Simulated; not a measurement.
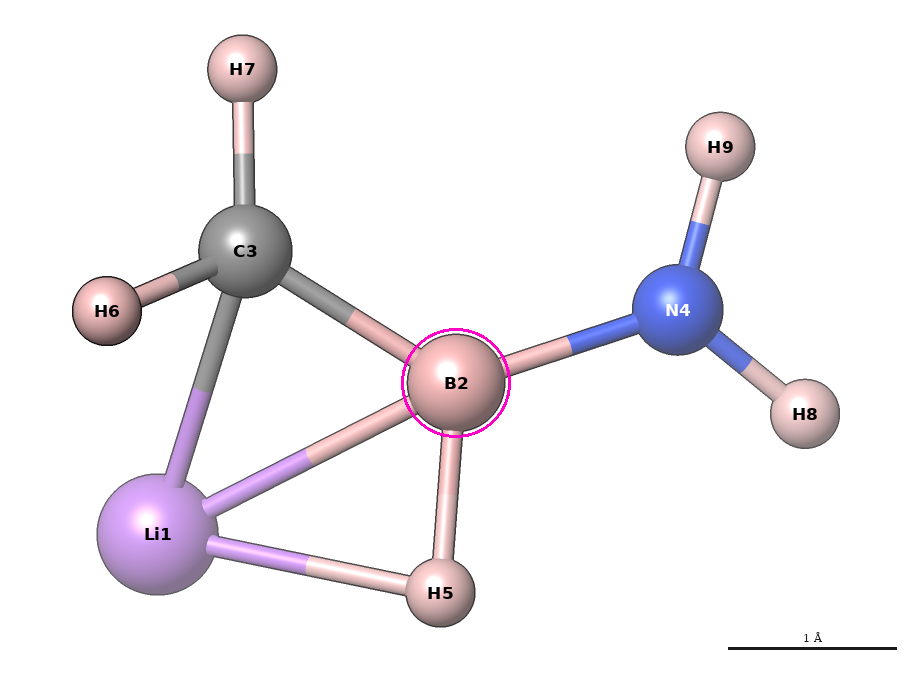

Orthographic view. Distant atoms are faded towards the background colour. The computed structure is the end point of a PBE0-D4/def2-TZVP optimisation. No frequency run is at hand to confirm it as a minimum.

Question: Which atoms are bonded to the circled atom?

Answer: The circled atom is B2; it is bonded to Li1, C3, N4, H5.

Question: Which atom is nearest the viewer?

Answer: H6, 0.8 Å in front of the mean position.

Question: Which two atoms are farthest apart in space?

Answer: H6 and H8, 4.38 Å.

Run time: a run of the PBE0-D4/def2-TZVP calculation behind this (9 atoms in its input) needed 40 s (wall time) on 2 threads of Intel Xeon at 2.5 GHz. The host was shared with other jobs. The program was a development build.
